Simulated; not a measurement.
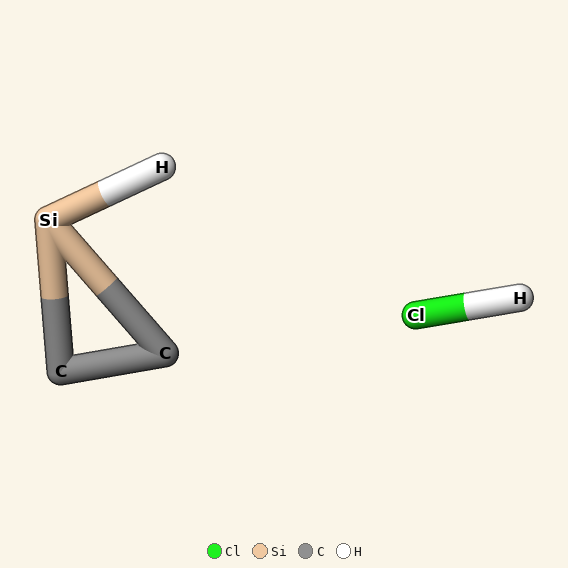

State: charge −1, singlet. The computed structure is the end point of a PBE0-D4/def2-TZVPD optimisation. No frequency run is at hand to confirm it as a minimum. Level of theory: RKS PBE0-D4/def2-TZVPPD.

Give the HOMO energy (Kohn–Sham orbital) at this level.

−1.07 eV.

Run time: a run of the PBE0-D4/def2-TZVPPD calculation behind this (6 atoms in its input) took 6 s (wall time) on 2 threads of Intel Xeon Platinum 8175M. The host was shared, and the program was a development build.
